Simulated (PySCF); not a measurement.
# CH9NSi3: core binding energies at several levels of theory, part 3 of 4

PySCF 2.14.0. Atoms count from 0. Earlier steps stand in the parts before.

### 8 Core-electron binding energies: SCAN, X2C

The job: settings as JSON, then the geometry in Å.

```
{"job": {"kind": "xps", "basis": "pcX-1"}, "charge": 0, "multiplicity": 1}
N     -1.964716    -0.888652     1.013819
C     -1.179638    -1.357743     0.128036
Si    -0.013041    -0.126179    -0.735507
Si    -0.723430     1.978034     0.006403
Si     2.203693    -0.573130    -0.103789
H     -2.543866    -1.625308     1.435370
H     -1.148742    -2.435559    -0.138009
H     -0.121152    -0.298735    -2.221680
H     -2.165038     2.192679    -0.316584
H      0.081394     3.044824    -0.669915
H     -0.501448     2.088486     1.478267
H      2.579734    -1.985915    -0.424355
H      3.136821     0.345980    -0.826074
H      2.357915    -0.359275     1.368216
```

Method: delta-SCF UKS SCAN, pcX-1 on the ionised atom, pcseg-1 elsewhere, spin-free X2C.

What it wrote:

```text
ground state, core basis on atom 0 (N), 137 functions
  cycle   1  E = -968.26992334  |g| = 3.30e-01
  cycle   2  E = -968.21538857  |g| = 5.82e-01
  cycle   3  E = -968.29336646  |g| = 1.36e-01
  cycle   4  E = -968.29736830  |g| = 4.59e-02
  cycle   5  E = -968.29795540  |g| = 7.41e-03
  cycle   6  E = -968.29797703  |g| = 2.36e-03
  cycle   7  E = -968.29797454  |g| = 6.55e-04
  cycle   8  E = -968.29797814  |g| = 1.20e-04
  E(ground) = -968.39600969 Eh
hole in N 1s of atom 0
  cycle   1  E = -952.71143581  |g| = 1.85e+00
  cycle   2  E = -951.23786713  |g| = 2.26e+00
  cycle   3  E = -953.13207954  |g| = 6.59e-01
  cycle   4  E = -953.17988947  |g| = 5.90e-01
  cycle   5  E = -953.41585903  |g| = 1.16e-01
  cycle   6  E = -953.42698210  |g| = 2.69e-02
  cycle   7  E = -953.42758840  |g| = 9.00e-03
  cycle   8  E = -953.42765225  |g| = 3.67e-03
  cycle   9  E = -953.42766149  |g| = 1.19e-03
  cycle  10  E = -953.42766351  |g| = 5.46e-04
  cycle  11  E = -953.42766292  |g| = 1.86e-04
  E(ion) = -953.52510783 Eh   <S^2> = 0.7768   hole on atom = 1.000   binding energy = 404.658 eV
ground state, core basis on atom 1 (C), 137 functions
  cycle   1  E = -968.29598720  |g| = 6.07e-02
  cycle   2  E = -968.29170157  |g| = 1.46e-01
  cycle   3  E = -968.29677923  |g| = 8.65e-03
  cycle   4  E = -968.29679396  |g| = 4.89e-03
  cycle   5  E = -968.29679848  |g| = 7.75e-04
  cycle   6  E = -968.29679863  |g| = 1.59e-04
  E(ground) = -968.39605377 Eh
hole in C 1s of atom 1
  cycle   1  E = -957.00506779  |g| = 1.50e+00
  cycle   2  E = -954.64453133  |g| = 2.27e+00
  cycle   3  E = -957.26119961  |g| = 6.91e-01
  cycle   4  E = -957.38960598  |g| = 6.26e-01
  cycle   5  E = -957.55769125  |g| = 2.13e-01
  cycle   6  E = -957.58229440  |g| = 4.56e-02
  cycle   7  E = -957.58414425  |g| = 1.51e-02
  cycle   8  E = -957.58451770  |g| = 9.20e-03
  cycle   9  E = -957.58476251  |g| = 7.04e-03
  cycle  10  E = -957.58499734  |g| = 4.39e-03
  cycle  11  E = -957.58504141  |g| = 2.33e-03
  cycle  12  E = -957.58506021  |g| = 1.00e-03
  cycle  13  E = -957.58506379  |g| = 5.21e-04
  cycle  14  E = -957.58506203  |g| = 3.04e-04
  E(ion) = -957.68274519 Eh   <S^2> = 0.8616   hole on atom = 1.000   binding energy = 291.524 eV
ground state, core basis on atom 2 (Si), 149 functions
  cycle   1  E = -968.39407269  |g| = 1.83e-01
  cycle   2  E = -968.39271111  |g| = 8.77e-02
  cycle   3  E = -968.39002985  |g| = 1.36e-01
  cycle   4  E = -968.39453115  |g| = 1.74e-02
  cycle   5  E = -968.39461375  |g| = 4.42e-03
  cycle   6  E = -968.39461770  |g| = 3.72e-04
  E(ground) = -968.45166150 Eh
hole in Si 1s of atom 2
  cycle   1  E = -899.47223158  |g| = 4.35e+00
  cycle   2  E = -899.28032725  |g| = 2.25e+00
  cycle   3  E = -899.73041050  |g| = 1.10e+00
  cycle   4  E = -900.35666707  |g| = 6.12e-01
  cycle   5  E = -900.50753882  |g| = 2.92e-01
  cycle   6  E = -900.55326653  |g| = 3.54e-02
  cycle   7  E = -900.55399833  |g| = 1.46e-02
  cycle   8  E = -900.55412883  |g| = 5.00e-03
  cycle   9  E = -900.55414505  |g| = 1.26e-03
  cycle  10  E = -900.55414559  |g| = 4.31e-04
  E(ion) = -900.61950745 Eh   <S^2> = 0.7526   hole on atom = 1.000   binding energy = 1845.807 eV
hole in Si 2p of atom 2
  cycle   1  E = -964.12697129  |g| = 1.24e+00
  cycle   2  E = -963.74858882  |g| = 1.27e+00
  cycle   3  E = -964.32999057  |g| = 4.87e-01
  cycle   4  E = -964.43663271  |g| = 2.63e-01
  cycle   5  E = -964.46684728  |g| = 7.67e-02
  cycle   6  E = -964.47063577  |g| = 1.17e-02
  cycle   7  E = -964.47070448  |g| = 5.73e-03
  cycle   8  E = -964.47072568  |g| = 1.16e-03
  cycle   9  E = -964.47072863  |g| = 6.84e-04
  cycle  10  E = -964.47072886  |g| = 4.31e-04
  E(ion) = -964.53945318 Eh   <S^2> = 0.7529   hole on atom = 1.002   binding energy = 106.457 eV
  2p3/2 = 106.239 eV   2p1/2 = 106.859 eV
ground state, core basis on atom 3 (Si), 149 functions
  cycle   1  E = -968.39359899  |g| = 1.82e-01
  cycle   2  E = -968.39363462  |g| = 3.69e-02
  cycle   3  E = -968.39366570  |g| = 2.80e-02
  cycle   4  E = -968.39397568  |g| = 6.79e-03
  cycle   5  E = -968.39398057  |g| = 4.41e-03
  cycle   6  E = -968.39398677  |g| = 1.75e-04
  E(ground) = -968.45125048 Eh
hole in Si 1s of atom 3
  cycle   1  E = -899.47729874  |g| = 4.35e+00
  cycle   2  E = -899.65241622  |g| = 2.06e+00
  cycle   3  E = -900.23487648  |g| = 6.63e-01
  cycle   4  E = -900.49133602  |g| = 2.82e-01
  cycle   5  E = -900.52393943  |g| = 2.12e-01
  cycle   6  E = -900.54573303  |g| = 3.86e-02
  cycle   7  E = -900.54642237  |g| = 1.17e-02
  cycle   8  E = -900.54651234  |g| = 3.62e-03
  cycle   9  E = -900.54651784  |g| = 1.46e-03
  cycle  10  E = -900.54651918  |g| = 2.41e-04
  E(ion) = -900.61217979 Eh   <S^2> = 0.7525   hole on atom = 1.000   binding energy = 1845.995 eV
hole in Si 2p of atom 3
  cycle   1  E = -964.13253204  |g| = 1.23e+00
  cycle   2  E = -964.02280184  |g| = 1.04e+00
  cycle   3  E = -964.43016725  |g| = 2.09e-01
  cycle   4  E = -964.45696427  |g| = 1.21e-01
  cycle   5  E = -964.46187468  |g| = 8.61e-02
  cycle   6  E = -964.46556710  |g| = 1.01e-02
  cycle   7  E = -964.46562474  |g| = 3.75e-03
  cycle   8  E = -964.46563044  |g| = 1.29e-03
  cycle   9  E = -964.46563247  |g| = 2.91e-04
  E(ion) = -964.53462166 Eh   <S^2> = 0.7526   hole on atom = 1.002   binding energy = 106.577 eV
  2p3/2 = 106.366 eV   2p1/2 = 106.986 eV
```

It took 35 s on 1 thread of Arm Neoverse V2, shared host; peak memory 0.47 GiB.

Binding energies by hole, beside the orbital energy of the ground state; the difference holds orbital relaxation and, for a density functional, its self-interaction error:

| hole | stands for | environment | ΔSCF (eV; 2p as the shell's mean) | −ε (eV) | ⟨S²⟩ |
| --- | --- | --- | --- | --- | --- |
| N1s on N0 | N0 | imine nitrogen | 404.66 | 385.9 | 0.777 |
| C1s on C1 | C1 | C=N carbon | 291.52 (doubtful) | 274.9 | 0.862 |
| Si1s on Si2 | Si2 | silicon bonded to C, 2 Si, H | 1845.81 | 1793.3 | 0.753 |
| Si2p on Si2 | Si2 | silicon bonded to C, 2 Si, H | 106.45 | 96.2 | 0.753 |
| Si1s on Si3 | Si3, Si4 | silicon bonded to Si, 3 H | 1846.00 | 1793.1 | 0.752 |
| Si2p on Si3 | Si3, Si4 | silicon bonded to Si, 3 H | 106.57 | 96.0 | 0.753 |

Each hole run stands for the others of its class of like atoms.

Doubtful: the ion did not converge, its hole moved, or its ⟨S²⟩ is well above 0.75.

With the spin-orbit splitting: Si2 2p3/2 106.24, 2p1/2 106.86 eV; Si3 2p3/2 106.37, 2p1/2 106.99 eV. The table gives each 2p level as the mean over the whole 2p shell (two parts 2p3/2, one part 2p1/2), which differs a little from the single hole in the log.

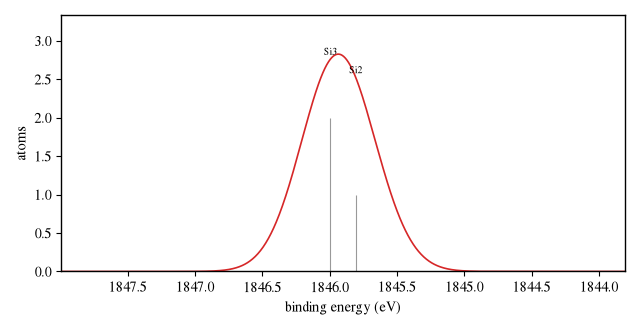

The Si1s photoelectron lines, weighted by the number of atoms. Lines are broadened to a width of 0.60 eV (Gaussian).

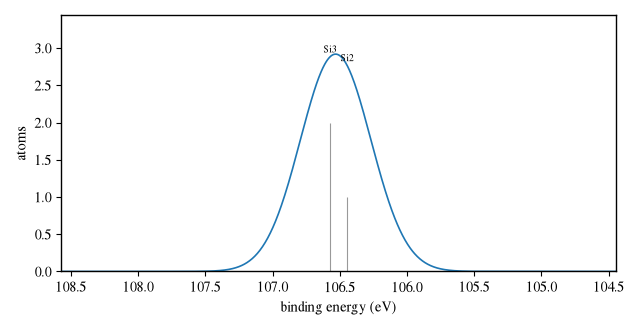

The Si2p photoelectron lines, weighted by the number of atoms. Lines are broadened to a width of 0.60 eV (Gaussian).

### 9 Core holes by ΔSCF: SCAN, X2C

Settings changed since step 8:

```diff
@@ -1,2 +1,2 @@
-{"job": {"kind": "xps", "basis": "pcX-1"}, "charge": 0, "multiplicity": 1}
+{"job": {"kind": "xps", "basis": "def2-TZVP"}, "charge": 0, "multiplicity": 1}
 N     -1.964716    -0.888652     1.013819
```

Method: delta-SCF UKS SCAN, def2-TZVP on the ionised atom, pcseg-1 elsewhere, spin-free X2C.

What it wrote:

```text
ground state, core basis on atom 0 (N), 144 functions
  cycle   1  E = -968.29593996  |g| = 3.46e-01
  cycle   2  E = -968.22656057  |g| = 6.38e-01
  cycle   3  E = -968.32259730  |g| = 1.37e-01
  cycle   4  E = -968.32682130  |g| = 4.37e-02
  cycle   5  E = -968.32735539  |g| = 7.74e-03
  cycle   6  E = -968.32737806  |g| = 2.10e-03
  cycle   7  E = -968.32737907  |g| = 6.46e-04
  cycle   8  E = -968.32737952  |g| = 1.42e-04
  E(ground) = -968.42596905 Eh
hole in N 1s of atom 0
  cycle   1  E = -952.73588270  |g| = 1.80e+00
  cycle   2  E = -951.26480906  |g| = 2.10e+00
  cycle   3  E = -953.09365452  |g| = 7.14e-01
  cycle   4  E = -953.29426686  |g| = 4.68e-01
  cycle   5  E = -953.42370361  |g| = 1.41e-01
  cycle   6  E = -953.43697122  |g| = 3.50e-02
  cycle   7  E = -953.43773746  |g| = 1.01e-02
  cycle   8  E = -953.43782504  |g| = 3.00e-03
  cycle   9  E = -953.43783396  |g| = 1.16e-03
  cycle  10  E = -953.43783476  |g| = 5.30e-04
  cycle  11  E = -953.43783604  |g| = 2.00e-04
  E(ion) = -953.53534160 Eh   <S^2> = 0.7758   hole on atom = 1.000   binding energy = 405.195 eV
ground state, core basis on atom 1 (C), 144 functions
  cycle   1  E = -968.31881947  |g| = 2.62e-02
  cycle   2  E = -968.31810985  |g| = 6.04e-02
  cycle   3  E = -968.31896359  |g| = 4.74e-03
  cycle   4  E = -968.31896856  |g| = 1.92e-03
  cycle   5  E = -968.31897118  |g| = 4.28e-04
  E(ground) = -968.41859774 Eh
hole in C 1s of atom 1
  cycle   1  E = -957.02574358  |g| = 1.47e+00
  cycle   2  E = -954.67558276  |g| = 2.13e+00
  cycle   3  E = -957.22765916  |g| = 7.27e-01
  cycle   4  E = -957.43425237  |g| = 5.78e-01
  cycle   5  E = -957.56362458  |g| = 2.25e-01
  cycle   6  E = -957.58924557  |g| = 4.70e-02
  cycle   7  E = -957.59110679  |g| = 1.51e-02
  cycle   8  E = -957.59146949  |g| = 9.42e-03
  cycle   9  E = -957.59170731  |g| = 7.10e-03
  cycle  10  E = -957.59194974  |g| = 4.68e-03
  cycle  11  E = -957.59198972  |g| = 2.35e-03
  cycle  12  E = -957.59200607  |g| = 1.09e-03
  cycle  13  E = -957.59200862  |g| = 5.73e-04
  cycle  14  E = -957.59200943  |g| = 2.75e-04
  E(ion) = -957.68973855 Eh   <S^2> = 0.8544   hole on atom = 1.000   binding energy = 291.947 eV
ground state, core basis on atom 2 (Si), 146 functions
  cycle   1  E = -968.34001475  |g| = 3.96e-02
  cycle   2  E = -968.33942318  |g| = 5.70e-02
  cycle   3  E = -968.34006617  |g| = 2.39e-02
  cycle   4  E = -968.34020231  |g| = 2.74e-03
  cycle   5  E = -968.34020408  |g| = 3.89e-04
  E(ground) = -968.39816687 Eh
hole in Si 1s of atom 2
  cycle   1  E = -899.39816240  |g| = 2.95e+00
  cycle   2  E = -899.02443765  |g| = 1.93e+00
  cycle   3  E = -899.62436873  |g| = 1.02e+00
  cycle   4  E = -900.24928725  |g| = 4.69e-01
  cycle   5  E = -900.32263789  |g| = 2.59e-01
  cycle   6  E = -900.36034236  |g| = 2.14e-02
  cycle   7  E = -900.36051624  |g| = 1.53e-02
  cycle   8  E = -900.36067138  |g| = 2.85e-03
  cycle   9  E = -900.36067570  |g| = 1.28e-03
  cycle  10  E = -900.36067761  |g| = 5.12e-04
  cycle  11  E = -900.36067834  |g| = 3.14e-04
  E(ion) = -900.42644111 Eh   <S^2> = 0.7526   hole on atom = 1.000   binding energy = 1849.605 eV
hole in Si 2p of atom 2
  cycle   1  E = -964.07105205  |g| = 1.19e+00
  cycle   2  E = -963.58666196  |g| = 1.27e+00
  cycle   3  E = -964.23715140  |g| = 5.34e-01
  cycle   4  E = -964.37220426  |g| = 2.80e-01
  cycle   5  E = -964.40672282  |g| = 8.25e-02
  cycle   6  E = -964.41107268  |g| = 1.52e-02
  cycle   7  E = -964.41121499  |g| = 4.86e-03
  cycle   8  E = -964.41123021  |g| = 1.39e-03
  cycle   9  E = -964.41123174  |g| = 6.95e-04
  cycle  10  E = -964.41123157  |g| = 3.87e-04
  E(ion) = -964.48177777 Eh   <S^2> = 0.7525   hole on atom = 1.003   binding energy = 106.570 eV
  2p3/2 = 106.358 eV   2p1/2 = 106.968 eV
ground state, core basis on atom 3 (Si), 146 functions
  cycle   1  E = -968.33844970  |g| = 4.20e-02
  cycle   2  E = -968.33847282  |g| = 2.62e-02
  cycle   3  E = -968.33856773  |g| = 1.00e-02
  cycle   4  E = -968.33859825  |g| = 3.55e-03
  cycle   5  E = -968.33860206  |g| = 4.56e-04
  E(ground) = -968.39670513 Eh
hole in Si 1s of atom 3
  cycle   1  E = -899.40121099  |g| = 2.95e+00
  cycle   2  E = -899.33186622  |g| = 1.73e+00
  cycle   3  E = -900.02193966  |g| = 6.18e-01
  cycle   4  E = -900.33051937  |g| = 1.63e-01
  cycle   5  E = -900.34532171  |g| = 9.98e-02
  cycle   6  E = -900.34990757  |g| = 4.04e-02
  cycle   7  E = -900.35063610  |g| = 1.12e-02
  cycle   8  E = -900.35070307  |g| = 3.32e-03
  cycle   9  E = -900.35071172  |g| = 7.53e-04
  cycle  10  E = -900.35071221  |g| = 3.23e-04
  E(ion) = -900.41681898 Eh   <S^2> = 0.7524   hole on atom = 1.000   binding energy = 1849.827 eV
hole in Si 2p of atom 3
  cycle   1  E = -964.07479248  |g| = 1.18e+00
  cycle   2  E = -963.88299180  |g| = 1.02e+00
  cycle   3  E = -964.34689263  |g| = 2.55e-01
  cycle   4  E = -964.39708027  |g| = 9.51e-02
  cycle   5  E = -964.39898695  |g| = 8.86e-02
  cycle   6  E = -964.40279588  |g| = 1.57e-02
  cycle   7  E = -964.40292697  |g| = 3.66e-03
  cycle   8  E = -964.40293538  |g| = 1.25e-03
  cycle   9  E = -964.40293722  |g| = 2.63e-04
  E(ion) = -964.47392347 Eh   <S^2> = 0.7523   hole on atom = 1.003   binding energy = 106.744 eV
  2p3/2 = 106.537 eV   2p1/2 = 107.147 eV
```

Run time: 41 s. Hardware: 1 thread of Arm Neoverse V2, shared host; peak memory 0.49 GiB.

The holes in one table. −ε is the ground-state orbital energy:

| hole | stands for | environment | ΔSCF (eV; 2p as the shell's mean) | −ε (eV) | ⟨S²⟩ |
| --- | --- | --- | --- | --- | --- |
| N1s on N0 | N0 | imine nitrogen | 405.19 | 386.1 | 0.776 |
| C1s on C1 | C1 | C=N carbon | 291.95 (doubtful) | 274.9 | 0.854 |
| Si1s on Si2 | Si2 | silicon bonded to C, 2 Si, H | 1849.60 | 1794.2 | 0.753 |
| Si2p on Si2 | Si2 | silicon bonded to C, 2 Si, H | 106.56 | 96.2 | 0.752 |
| Si1s on Si3 | Si3, Si4 | silicon bonded to Si, 3 H | 1849.83 | 1794.1 | 0.752 |
| Si2p on Si3 | Si3, Si4 | silicon bonded to Si, 3 H | 106.74 | 96.1 | 0.752 |

Each hole run stands for the others of its class of like atoms.

Doubtful: the ion did not converge, its hole moved, or its ⟨S²⟩ is well above 0.75.

With the spin-orbit splitting: Si2 2p3/2 106.36, 2p1/2 106.97 eV; Si3 2p3/2 106.54, 2p1/2 107.15 eV. The table gives each 2p level as the mean over the whole 2p shell (two parts 2p3/2, one part 2p1/2), which differs a little from the single hole in the log.

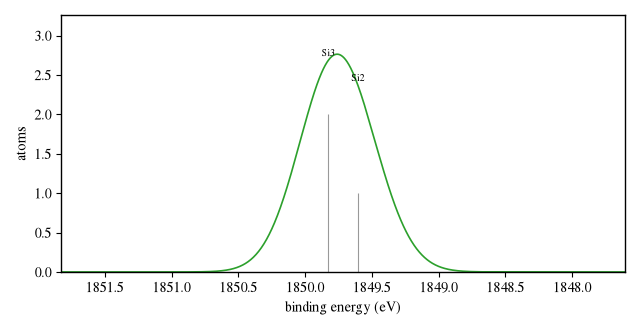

The Si1s photoelectron lines, weighted by the number of atoms. Lines are broadened to a width of 0.60 eV (Gaussian).

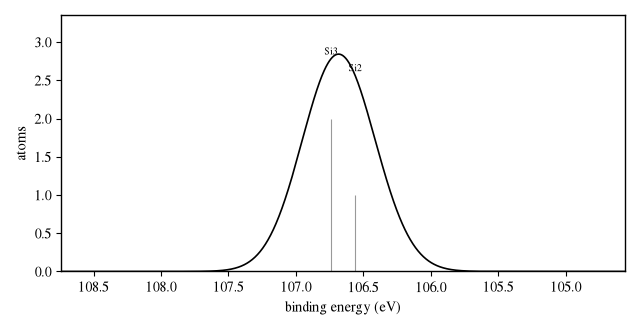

The Si2p photoelectron lines, weighted by the number of atoms. Lines are broadened to a width of 0.60 eV (Gaussian).

[end of part 3 of 4]
